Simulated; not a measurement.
Run report: C$_{4}$H$_{6}$BF, nudged elastic band (part 1 of 2)

System: C$_{4}$H$_{6}$BF, SMILES BC=C(F)C=C.
Method: RKS CAM-B3LYP-D4/def2-SVP.

The run did not end well. One setting was made poor on purpose. It belongs to a series of runs on one base structure; here: band between the two ends.

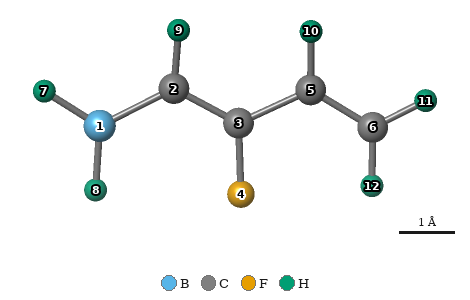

Figure 1. The structure as given in the input (ball-and-stick view, seen at a tilt; atoms are numbered from 1 in the order of the input). Bond lengths as drawn: B–C 1.53 Å, B–H 1.20 to 1.21 Å, C–C 1.33 to 1.46 Å, C–F 1.33 Å and C–H 1.09 Å.

**The input**
```yaml
crystal:
  periodic: [false, false, false]
  atoms:
    - { symbol: B, position_ang: [-2.543685, 0.06574, -0.112908] }
    - { symbol: C, position_ang: [-1.105347, 0.493274, -0.403819] }
    - { symbol: C, position_ang: [-0.015124, -0.127424, 0.094135] }
    - { symbol: F, position_ang: [-0.14389, -1.181003, 0.894907] }
    - { symbol: C, position_ang: [1.374983, 0.240985, -0.154353] }
    - { symbol: C, position_ang: [2.410715, -0.413187, 0.375443] }
    - { symbol: H, position_ang: [-3.465084, 0.681872, -0.589335] }
    - { symbol: H, position_ang: [-2.774014, -0.8849, 0.589802] }
    - { symbol: H, position_ang: [-0.879764, 1.348238, -1.047219] }
    - { symbol: H, position_ang: [1.524181, 1.100289, -0.811888] }
    - { symbol: H, position_ang: [3.437645, -0.107942, 0.166651] }
    - { symbol: H, position_ang: [2.256385, -1.271143, 1.032783] }
basis:
  gaussian: { orbitals: def2-SVP }
hamiltonian:
  xc: cam_b3lyp
  dispersion: d4
neb:
  order_check: false
  images: 7
  f_tol: 0.05
  max_iterations: 60
  max_displacement: 0.02
  optimiser: fire
  final_atoms:
    - { symbol: B, position_ang: [-2.54355546, 0.06570454, -0.11278485] }
    - { symbol: C, position_ang: [-1.10519792, 0.49414959, -0.40307058] }
    - { symbol: C, position_ang: [-0.01517097, -0.12693276, 0.09466936] }
    - { symbol: F, position_ang: [-0.14477601, -1.17932467, 0.89670461] }
    - { symbol: C, position_ang: [1.37484498, 0.24038908, -0.15492252] }
    - { symbol: C, position_ang: [2.4105603, -0.41327592, 0.37545408] }
    - { symbol: H, position_ang: [-3.46492856, 0.68171918, -0.5888817] }
    - { symbol: H, position_ang: [-2.77318841, -0.88615826, 0.58812855] }
    - { symbol: H, position_ang: [-0.87994794, 1.34900234, -1.04661302] }
    - { symbol: H, position_ang: [1.52423926, 1.09838451, -0.81401632] }
    - { symbol: H, position_ang: [2.25659024, -1.26971779, 1.03464389] }
    - { symbol: H, position_ang: [3.43753151, -0.10914084, 0.1648875] }
  initial_path:
    images:
      - { positions_ang: [[-2.543685, 0.06574, -0.112908], [-1.105347, 0.493274, -0.403819], [-0.015124, -0.127424, 0.094135], [-0.14389, -1.181003, 0.894907], [1.374983, 0.240985, -0.154353], [2.410715, -0.413187, 0.375443], [-3.465084, 0.681872, -0.589335], [-2.774014, -0.8849, 0.589802], [-0.879764, 1.348238, -1.047219], [1.524181, 1.100289, -0.811888], [3.437645, -0.107942, 0.166651], [2.256385, -1.271143, 1.032783]] }
      - { positions_ang: [[-2.53460981, 0.07096306, -0.09859859], [-1.09622972, 0.48149099, -0.41205781], [-0.02850761, -0.13611082, 0.10686406], [-0.15355359, -1.15888186, 0.94913864], [1.36868847, 0.22218662, -0.1756986], [2.40715884, -0.40941044, 0.36762605], [-3.44902479, 0.68700417, -0.59835495], [-2.77644502, -0.82804327, 0.62795078], [-0.88069494, 1.31576144, -1.07588346], [1.52555679, 1.05690574, -0.85020564], [3.28735944, -0.07463863, 0.42875499], [2.40730295, -1.282428, 0.76466353]] }
      - { positions_ang: [[-2.52553462, 0.07618612, -0.08428919], [-1.08711244, 0.46970798, -0.42029663], [-0.04189121, -0.14479763, 0.11959312], [-0.16321718, -1.13676072, 1.00337028], [1.36239393, 0.20338824, -0.1970442], [2.40360268, -0.40563389, 0.35980911], [-3.43296559, 0.69213633, -0.6073749], [-2.77887604, -0.77118654, 0.66609957], [-0.88162588, 1.28328487, -1.10454792], [1.52693257, 1.01352248, -0.88852328], [3.13707387, -0.04133525, 0.69085899], [2.5582209, -1.293713, 0.49654407]] }
      - { positions_ang: [[-2.51645944, 0.08140917, -0.06997978], [-1.07799517, 0.45792497, -0.42853544], [-0.05527482, -0.15348445, 0.13232217], [-0.17288077, -1.11463958, 1.05760192], [1.3560994, 0.18458986, -0.2183898], [2.40004653, -0.40185733, 0.35199216], [-3.41690638, 0.6972685, -0.61639486], [-2.78130706, -0.71432981, 0.70424835], [-0.88255681, 1.25080831, -1.13321238], [1.52830836, 0.97013921, -0.92684092], [2.98678831, -0.00803188, 0.95296298], [2.70913885, -1.30499799, 0.2284246]] }
      - { positions_ang: [[-2.50738425, 0.08663223, -0.05567037], [-1.06887789, 0.44614197, -0.43677426], [-0.06865842, -0.16217126, 0.14505123], [-0.18254436, -1.09251844, 1.11183356], [1.34980487, 0.16579148, -0.2397354], [2.39649037, -0.39808077, 0.34417521], [-3.40084718, 0.70240067, -0.62541481], [-2.78373807, -0.65747308, 0.74239713], [-0.88348775, 1.21833175, -1.16187684], [1.52968414, 0.92675595, -0.96515856], [2.83650274, 0.02527149, 1.21506697], [2.8600568, -1.31628299, -0.03969486]] }
      - { positions_ang: [[-2.51642705, 0.08140031, -0.06994899], [-1.0779579, 0.45814387, -0.42834834], [-0.05528656, -0.15336164, 0.13245576], [-0.17310227, -1.11422, 1.05805132], [1.35606489, 0.18444088, -0.21853218], [2.40000785, -0.40187956, 0.35199493], [-3.41686753, 0.69723029, -0.61628153], [-2.78110066, -0.71464437, 0.70382999], [-0.8826028, 1.2509994, -1.13306088], [1.52832292, 0.96966309, -0.927373], [2.69152462, -0.29847583, 1.1699612], [3.00442548, -1.01449745, 0.01145073]] }
      - { positions_ang: [[-2.52546986, 0.07616839, -0.08422761], [-1.0870379, 0.47014578, -0.41992242], [-0.0419147, -0.14455201, 0.1198603], [-0.16366019, -1.13592156, 1.00426908], [1.36232492, 0.20309028, -0.19732896], [2.40352533, -0.40567835, 0.35981465], [-3.43288787, 0.69205992, -0.60714826], [-2.77846324, -0.77181567, 0.66526284], [-0.88171784, 1.28366705, -1.10424493], [1.5269617, 1.01257023, -0.88958744], [2.54654649, -0.62222315, 1.12485543], [3.14879415, -0.71271192, 0.06259632]] }
      - { positions_ang: [[-2.53451266, 0.07093647, -0.09850623], [-1.09611791, 0.48214769, -0.4114965], [-0.02854284, -0.13574239, 0.10726483], [-0.1542181, -1.15762311, 0.95048685], [1.36858495, 0.22173968, -0.17612574], [2.40704282, -0.40947713, 0.36763437], [-3.44890822, 0.68688955, -0.59801498], [-2.77582583, -0.82898696, 0.6266957], [-0.88083289, 1.31633469, -1.07542897], [1.52560048, 1.05547737, -0.85180188], [2.40156836, -0.94597047, 1.07974966], [3.29316283, -0.41092638, 0.11374191]] }
      - { positions_ang: [[-2.54355546, 0.06570454, -0.11278485], [-1.10519792, 0.49414959, -0.40307058], [-0.01517097, -0.12693276, 0.09466936], [-0.14477601, -1.17932467, 0.89670461], [1.37484498, 0.24038908, -0.15492252], [2.4105603, -0.41327592, 0.37545408], [-3.46492856, 0.68171918, -0.5888817], [-2.77318841, -0.88615826, 0.58812855], [-0.87994794, 1.34900234, -1.04661302], [1.52423926, 1.09838451, -0.81401632], [2.25659024, -1.26971779, 1.03464389], [3.43753151, -0.10914084, 0.1648875]] }
```

Run on 2 threads of Arm Neoverse V1, 24 GiB of memory available, shared host.

Run as:
```bash
dft run input.yaml --threads 2 --pin off --max-ram 3072MiB --backend cpu --events-out ev --progress --plain --runs-dir out
```

**Log**
```
Engine: dft, aarch64-unknown-linux-gnu
Functional definition: CAM-B3LYP
  parameter alpha = 0.19
  parameter beta = 0.46
  parameter omega = 0.33/bohr
  parameter ac = 0.81
  exchange = (1 - alpha - beta)*b88_x + beta*b88_x_sr(omega) + alpha*exact_x + beta*exact_x_lr(omega)
  correlation = (1 - ac)*vwn5_c + ac*lyp_c
1304 factors; integrals over basis functions are off by at most 3.6e-4 eV
386 factors; integrals over basis functions are off by at most 1.2e-6 eV
mean field evaluation 1: about -7623.7226 eV, gradient 4.1e1 eV
mean field evaluation 2: about -7625.0173 eV, gradient 3.6e1 eV
mean field evaluation 4: about -7627.9379 eV, gradient 1.9e0 eV
mean field evaluation 8: about -7627.9803 eV, gradient 1.2e-1 eV
mean field evaluation 16: about -7627.9804 eV, gradient 2.3e-5 eV
mean field -7627.98038419 eV, -280.3231086883 hartree, gradient 2.3e-5 eV, S^2 0.000000; 0 other end points of the search recorded, 0 dependent functions left out
the calculation of the forces begins
reference -7627.98051358 eV, -280.3231134432 hartree; 22, 22 occupied and 92, 92 virtual orbitals, 1304 factors
1304 factors; integrals over basis functions are off by at most 5.3e-4 eV
386 factors; integrals over basis functions are off by at most 1.2e-6 eV
mean field evaluation 32: about -7627.9803 eV, gradient 6.6e-4 eV
mean field -7627.98034713 eV, -280.3231073262 hartree, gradient 2.3e-5 eV, S^2 0.000000; 0 other end points of the search recorded, 0 dependent functions left out
[... from here on the field's lines of each further geometry are left out, up to the last ...]
NEB iter   1: max|band force component| = 2.397e1 eV/Å  barrier→ = 5.8354 eV  barrier← = 5.8353 eV  Δτ_max = 0.0200 Å  (267 SCF iters)
NEB iter   2: max|band force component| = 1.891e1 eV/Å  barrier→ = 4.7927 eV  barrier← = 4.7926 eV  Δτ_max = 0.0200 Å  (242 SCF iters)
NEB iter   3: max|band force component| = 1.487e1 eV/Å  barrier→ = 4.4085 eV  barrier← = 4.4085 eV  Δτ_max = 0.0200 Å  (242 SCF iters)
NEB iter   4: max|band force component| = 1.169e1 eV/Å  barrier→ = 4.0523 eV  barrier← = 4.0523 eV  Δτ_max = 0.0200 Å  (243 SCF iters)
NEB iter   5: max|band force component| = 9.226e0 eV/Å  barrier→ = 3.9551 eV  barrier← = 3.9551 eV  Δτ_max = 0.0200 Å  (246 SCF iters)
NEB iter   6: max|band force component| = 7.338e0 eV/Å  barrier→ = 3.8696 eV  barrier← = 3.8696 eV  Δτ_max = 0.0200 Å  (247 SCF iters)
NEB iter   7: max|band force component| = 5.887e0 eV/Å  barrier→ = 3.7961 eV  barrier← = 3.7961 eV  Δτ_max = 0.0200 Å  (248 SCF iters)
NEB iter   8: max|band force component| = 4.749e0 eV/Å  barrier→ = 3.7348 eV  barrier← = 3.7348 eV  Δτ_max = 0.0200 Å  (249 SCF iters)
NEB iter   9: max|band force component| = 3.831e0 eV/Å  barrier→ = 3.6842 eV  barrier← = 3.6842 eV  Δτ_max = 0.0200 Å  (251 SCF iters)
NEB iter  10: max|band force component| = 3.075e0 eV/Å  barrier→ = 3.6411 eV  barrier← = 3.6410 eV  Δτ_max = 0.0200 Å  (253 SCF iters)
NEB iter  11: max|band force component| = 2.448e0 eV/Å  barrier→ = 3.6020 eV  barrier← = 3.6019 eV  Δτ_max = 0.0200 Å  (252 SCF iters)
NEB iter  12: max|band force component| = 2.042e0 eV/Å  barrier→ = 3.5649 eV  barrier← = 3.5648 eV  Δτ_max = 0.0200 Å  (249 SCF iters)
NEB iter  13: max|band force component| = 1.706e0 eV/Å  barrier→ = 3.5289 eV  barrier← = 3.5289 eV  Δτ_max = 0.0200 Å  (249 SCF iters)
NEB iter  14: max|band force component| = 1.386e0 eV/Å  barrier→ = 3.4943 eV  barrier← = 3.4943 eV  Δτ_max = 0.0200 Å  (239 SCF iters)
NEB iter  15: max|band force component| = 1.082e0 eV/Å  barrier→ = 3.4616 eV  barrier← = 3.4616 eV  Δτ_max = 0.0156 Å  (237 SCF iters)
NEB iter  16: max|band force component| = 8.565e-1 eV/Å  barrier→ = 3.4378 eV  barrier← = 3.4378 eV  Δτ_max = 0.0200 Å  (219 SCF iters)
NEB iter  17: max|band force component| = 7.063e-1 eV/Å  barrier→ = 3.4113 eV  barrier← = 3.4113 eV  Δτ_max = 0.0125 Å  (230 SCF iters)
NEB iter  18: max|band force component| = 6.561e-1 eV/Å  barrier→ = 3.4003 eV  barrier← = 3.4002 eV  Δτ_max = 0.0200 Å  (191 SCF iters)
NEB iter  19: max|band force component| = 6.133e-1 eV/Å  barrier→ = 3.3853 eV  barrier← = 3.3853 eV  Δτ_max = 0.0102 Å  (211 SCF iters)
NEB iter  20: max|band force component| = 5.903e-1 eV/Å  barrier→ = 3.3801 eV  barrier← = 3.3801 eV  Δτ_max = 0.0197 Å  (186 SCF iters)
NEB iter  21: max|band force component| = 5.491e-1 eV/Å  barrier→ = 3.3715 eV  barrier← = 3.3714 eV  Δτ_max = 0.0200 Å  (193 SCF iters)
NEB iter  22: max|band force component| = 5.085e-1 eV/Å  barrier→ = 3.3645 eV  barrier← = 3.3645 eV  Δτ_max = 0.0082 Å  (192 SCF iters)
NEB iter  23: max|band force component| = 1.359e0 eV/Å  barrier→ = 3.3627 eV  barrier← = 3.3627 eV  CI = image 4  Δτ_max = 0.0200 Å  (178 SCF iters)
NEB iter  24: max|band force component| = 1.385e0 eV/Å  barrier→ = 3.4714 eV  barrier← = 3.4714 eV  CI = image 4  Δτ_max = 0.0200 Å  (190 SCF iters)
NEB iter  25: max|band force component| = 1.412e0 eV/Å  barrier→ = 3.5846 eV  barrier← = 3.5845 eV  CI = image 4  Δτ_max = 0.0200 Å  (182 SCF iters)
NEB iter  26: max|band force component| = 1.439e0 eV/Å  barrier→ = 3.6973 eV  barrier← = 3.6973 eV  CI = image 4  Δτ_max = 0.0200 Å  (184 SCF iters)
NEB iter  27: max|band force component| = 1.449e0 eV/Å  barrier→ = 3.8095 eV  barrier← = 3.8094 eV  CI = image 4  Δτ_max = 0.0200 Å  (184 SCF iters)
NEB iter  28: max|band force component| = 1.447e0 eV/Å  barrier→ = 3.9210 eV  barrier← = 3.9210 eV  CI = image 4  Δτ_max = 0.0200 Å  (185 SCF iters)
NEB iter  29: max|band force component| = 1.434e0 eV/Å  barrier→ = 4.0317 eV  barrier← = 4.0317 eV  CI = image 4  Δτ_max = 0.0200 Å  (187 SCF iters)
NEB iter  30: max|band force component| = 1.413e0 eV/Å  barrier→ = 4.1416 eV  barrier← = 4.1416 eV  CI = image 4  Δτ_max = 0.0200 Å  (190 SCF iters)
NEB iter  31: max|band force component| = 1.386e0 eV/Å  barrier→ = 4.2506 eV  barrier← = 4.2506 eV  CI = image 4  Δτ_max = 0.0200 Å  (188 SCF iters)
NEB iter  32: max|band force component| = 1.367e0 eV/Å  barrier→ = 4.3586 eV  barrier← = 4.3586 eV  CI = image 4  Δτ_max = 0.0200 Å  (189 SCF iters)
NEB iter  33: max|band force component| = 1.369e0 eV/Å  barrier→ = 4.4654 eV  barrier← = 4.4654 eV  CI = image 4  Δτ_max = 0.0200 Å  (190 SCF iters)
NEB iter  34: max|band force component| = 1.368e0 eV/Å  barrier→ = 4.5710 eV  barrier← = 4.5710 eV  CI = image 4  Δτ_max = 0.0200 Å  (190 SCF iters)
NEB iter  35: max|band force component| = 1.389e0 eV/Å  barrier→ = 4.6753 eV  barrier← = 4.6752 eV  CI = image 4  Δτ_max = 0.0200 Å  (191 SCF iters)
NEB iter  36: max|band force component| = 1.409e0 eV/Å  barrier→ = 4.7779 eV  barrier← = 4.7779 eV  CI = image 4  Δτ_max = 0.0200 Å  (194 SCF iters)
NEB iter  37: max|band force component| = 1.428e0 eV/Å  barrier→ = 4.8788 eV  barrier← = 4.8788 eV  CI = image 4  Δτ_max = 0.0200 Å  (196 SCF iters)
NEB iter  38: max|band force component| = 1.444e0 eV/Å  barrier→ = 4.9778 eV  barrier← = 4.9777 eV  CI = image 4  Δτ_max = 0.0200 Å  (196 SCF iters)
NEB iter  39: max|band force component| = 1.456e0 eV/Å  barrier→ = 5.0745 eV  barrier← = 5.0744 eV  CI = image 4  Δτ_max = 0.0200 Å  (195 SCF iters)
NEB iter  40: max|band force component| = 1.464e0 eV/Å  barrier→ = 5.1686 eV  barrier← = 5.1686 eV  CI = image 4  Δτ_max = 0.0200 Å  (193 SCF iters)
NEB iter  41: max|band force component| = 1.466e0 eV/Å  barrier→ = 5.2597 eV  barrier← = 5.2597 eV  CI = image 4  Δτ_max = 0.0200 Å  (196 SCF iters)
NEB iter  42: max|band force component| = 1.457e0 eV/Å  barrier→ = 5.3470 eV  barrier← = 5.3470 eV  CI = image 4  Δτ_max = 0.0200 Å  (198 SCF iters)
NEB iter  43: max|band force component| = 1.419e0 eV/Å  barrier→ = 5.4290 eV  barrier← = 5.4290 eV  CI = image 4  Δτ_max = 0.0200 Å  (207 SCF iters)
NEB iter  44: max|band force component| = 5.773e0 eV/Å  barrier→ = 2.4422 eV  barrier← = 2.4422 eV  CI = image 4  Δτ_max = 0.0200 Å  (211 SCF iters)
NEB iter  45: max|band force component| = 3.950e0 eV/Å  barrier→ = 2.3301 eV  barrier← = 2.3300 eV  CI = image 3  Δτ_max = 0.0200 Å  (177 SCF iters)
NEB iter  46: max|band force component| = 2.718e0 eV/Å  barrier→ = 2.3787 eV  barrier← = 2.3786 eV  CI = image 3  Δτ_max = 0.0200 Å  (182 SCF iters)
NEB iter  47: max|band force component| = 2.442e0 eV/Å  barrier→ = 2.4428 eV  barrier← = 2.4428 eV  CI = image 3  Δτ_max = 0.0200 Å  (181 SCF iters)
NEB iter  48: max|band force component| = 2.044e0 eV/Å  barrier→ = 2.5130 eV  barrier← = 2.5130 eV  CI = image 3  Δτ_max = 0.0200 Å  (182 SCF iters)
NEB iter  49: max|band force component| = 1.607e0 eV/Å  barrier→ = 2.5937 eV  barrier← = 2.5936 eV  CI = image 3  Δτ_max = 0.0200 Å  (188 SCF iters)
NEB iter  50: max|band force component| = 1.582e0 eV/Å  barrier→ = 2.6892 eV  barrier← = 2.6892 eV  CI = image 3  Δτ_max = 0.0200 Å  (194 SCF iters)
NEB iter  51: max|band force component| = 1.592e0 eV/Å  barrier→ = 2.7873 eV  barrier← = 2.7873 eV  CI = image 3  Δτ_max = 0.0200 Å  (195 SCF iters)
NEB iter  52: max|band force component| = 1.604e0 eV/Å  barrier→ = 2.8867 eV  barrier← = 2.8867 eV  CI = image 3  Δτ_max = 0.0200 Å  (198 SCF iters)
NEB iter  53: max|band force component| = 1.614e0 eV/Å  barrier→ = 2.9873 eV  barrier← = 2.9873 eV  CI = image 3  Δτ_max = 0.0200 Å  (190 SCF iters)
NEB iter  54: max|band force component| = 1.621e0 eV/Å  barrier→ = 3.0887 eV  barrier← = 3.0887 eV  CI = image 3  Δτ_max = 0.0200 Å  (189 SCF iters)
NEB iter  55: max|band force component| = 1.626e0 eV/Å  barrier→ = 3.1909 eV  barrier← = 3.1908 eV  CI = image 3  Δτ_max = 0.0200 Å  (188 SCF iters)
NEB iter  56: max|band force component| = 1.627e0 eV/Å  barrier→ = 3.2935 eV  barrier← = 3.2935 eV  CI = image 3  Δτ_max = 0.0200 Å  (187 SCF iters)
NEB iter  57: max|band force component| = 1.623e0 eV/Å  barrier→ = 3.3966 eV  barrier← = 3.3966 eV  CI = image 3  Δτ_max = 0.0200 Å  (186 SCF iters)
NEB iter  58: max|band force component| = 1.617e0 eV/Å  barrier→ = 3.5001 eV  barrier← = 3.5000 eV  CI = image 3  Δτ_max = 0.0200 Å  (182 SCF iters)
NEB iter  59: max|band force component| = 1.606e0 eV/Å  barrier→ = 3.6037 eV  barrier← = 3.6037 eV  CI = image 3  Δτ_max = 0.0200 Å  (186 SCF iters)
the calculation of the forces begins
reference -7627.39285287 eV, -280.3015173102 hartree; 22, 22 occupied and 92, 92 virtual orbitals, 1304 factors
these checks for a lower state are left out or cut short: starts, cluster_reference, orbital_swaps, neighbouring_geometries, increment
1304 factors; integrals over basis functions are off by at most 6.1e-4 eV
386 factors; integrals over basis functions are off by at most 1.2e-6 eV
mean field -7627.85355750 eV, -280.3184478934 hartree, gradient 5.2e-5 eV, S^2 0.000000; 0 other end points of the search recorded, 0 dependent functions left out
the calculation of the forces begins
reference -7627.85368696 eV, -280.3184526507 hartree; 22, 22 occupied and 92, 92 virtual orbitals, 1304 factors
NEB iter  60: max|band force component| = 1.592e0 eV/Å  barrier→ = 3.7075 eV  barrier← = 3.7075 eV  CI = image 3  Δτ_max = 0.0200 Å  (185 SCF iters)
```

Run time: the CAM-B3LYP-D4/def2-SVP path search behind this (12 atoms in its input) lasted 21 min of wall time on 2 threads of Arm Neoverse V1. The machine was shared, so the time is rough. The program was a development build.
